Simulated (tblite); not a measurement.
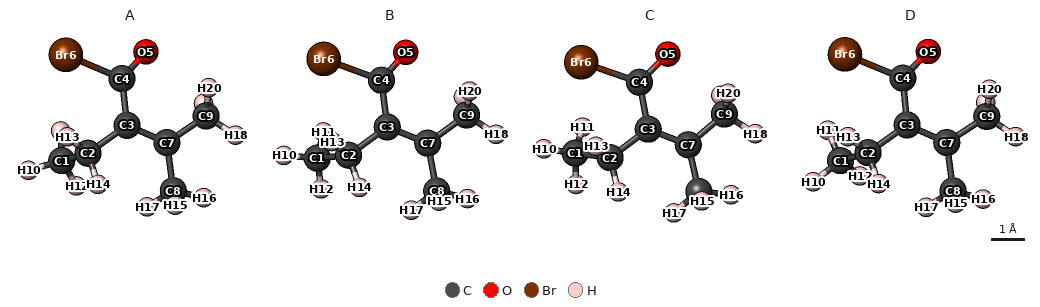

4 geometries from one relaxation of C$_{7}$H$_{11}$BrO, in shuffled order. A ball-and-stick model, seen face on.

These are results of GFN2-xTB geometry optimisation, gas phase (tblite), not measurements. 

> Put them in the order of the run, from the start to the converged end.

C, B, A, D. They are steps 0, 30, 51, 101, at +74.3 kJ/mol, +9.83 kJ/mol, +4.68 kJ/mol relative to the last. The energy falls by 74.3 kJ/mol in 101 geometry steps. An H atom moves most after the best rigid fit: 1.10 Å. By element the largest moves are H 1.10 Å, Br 0.46 Å, C 0.29 Å, O 0.12 Å. Among the contacts that change: Br–C 2.974 → 3.569 Å, Br–C 1.907 → 2.004 Å, C–O 1.252 → 1.189 Å, C–H 1.132 → 1.087 Å. Bond angles that change, for instance: H–C–H 113.4° → 106.3°, C–C–O 123.9° → 129.9°, C–C–H 105.4° → 111.0°. Groups turn about C–C by about 50°, C–C by about 20°.
